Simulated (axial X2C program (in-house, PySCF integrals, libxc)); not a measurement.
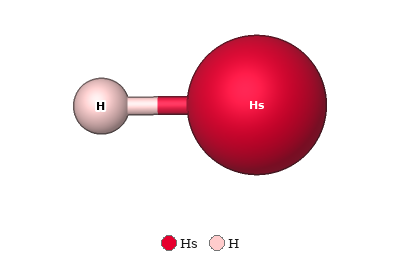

Fig. 1: The molecule at the reference distance of 1.643 Å.

# Relativistic diatomic calculation, with input and output: HsH⁺

HsH⁺, single determinant with Ω = 3 (not the lowest found). Computed at this level: PBE0, two-component X2C with atomic mean-field Coulomb and Gaunt terms, Hs dyall-cv3z, H dyall-v3z (cores contracted) (axial X2C program (in-house, PySCF integrals, libxc)).

Input:
```
{"zs": [108, 1], "q": 1, "bas": ["dyall-cv3z", "dyall-v3z"], "levels": ["PBE0", "HF", "TPSS"], "cc": true, "r0": 1.66, "thr": -2.0, "nmax": 90, "npts": 10, "nst": 2, "ntry": 6}
```

The line is the task of a batch: nuclear charges, charge, bases, the levels to run, a first guess of the distance and further settings. This report covers PBE0 with spin-orbit coupling. The log is that of the reference distance 1.643 Å.

The run was one of a batch that the task file lists, launched with:
```bash
python <driver script> task.json out
```

The program's output:
```
two-component X2C + atomic mean field  PBE0
basis functions 238  fitting functions 1036  grid points 5067
iter        total energy     max residual
   1     -42776.121945390     7.10e+00
   2     -42776.670134410     2.54e-02
   3     -42776.670794033     4.47e-02
   4     -42776.672873793     3.33e-03
   5     -42776.672915680     1.38e-03
   6     -42776.672930043     3.91e-04
   7     -42776.672930412     4.28e-04
   8     -42776.672931805     7.82e-05
   9     -42776.672931831     2.77e-05
  10     -42776.672931836     3.80e-06
converged
one-electron -57600.00937131  Coulomb 15511.67159120  exact exchange -163.74055076  xc functional -504.80065569  nuclear repulsion 34.78462494  atomic mean-field constant -54.57857022
```

The points of the curve:

```csv
R (Å),E (hartree),"dipole (D; origin at the first atom, positive when the second is positive)",highest filled (eV),lowest empty (eV)
1.544,−42776.668504,−0.49,−13.70,−11.04
1.594,−42776.671787,−0.44,−13.69,−11.02
1.643,−42776.672932,−0.38,−13.67,−11.00
1.700,−42776.672136,−0.31,−13.66,−10.99
1.758,−42776.669575,−0.23,−13.65,−10.97
```

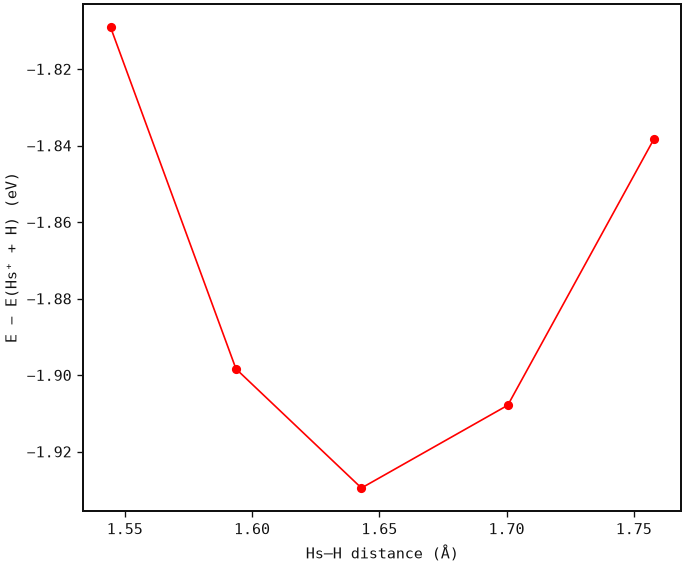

Fig. 2: Energy at 5 bond lengths, for one set of occupations held fixed; the line joins the points. A polynomial of degree 3 through 5 points gives rₑ = 1.650 Å, ωₑ = 2232 cm⁻¹ and Bₑ = 6.169 cm⁻¹. The minimum lies 1.93 eV below Hs⁺ + H, each computed as one determinant at the same level.

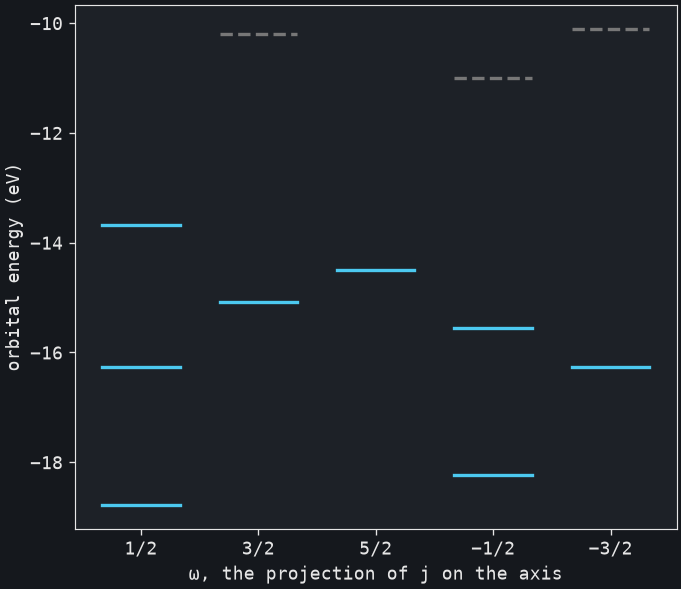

Fig. 3: Orbital energies near the frontier at 1.64 Å, filled (solid) and empty (dashed). The highest filled spinor (1/2; 86 % Hs d, 4 % Hs p) lies at −13.67 eV, the lowest empty one (−1/2; 45 % Hs s, 40 % Hs d) at −11.00 eV.

Key numbers:

- outcome: converged
- bond length rₑ: 1.650 Å
- ωₑ: 2232 cm⁻¹
- energy at the minimum: −42776.67295 hartree
- depth below the fragments: 1.93 eV
- hardware: 1 thread of Arm Neoverse V1, 24 GiB of memory available, shared host
- wall time: 13 s
- peak memory: 0.59 GiB

Remarks:

To bear in mind: 5 of the 10 points asked for were kept.
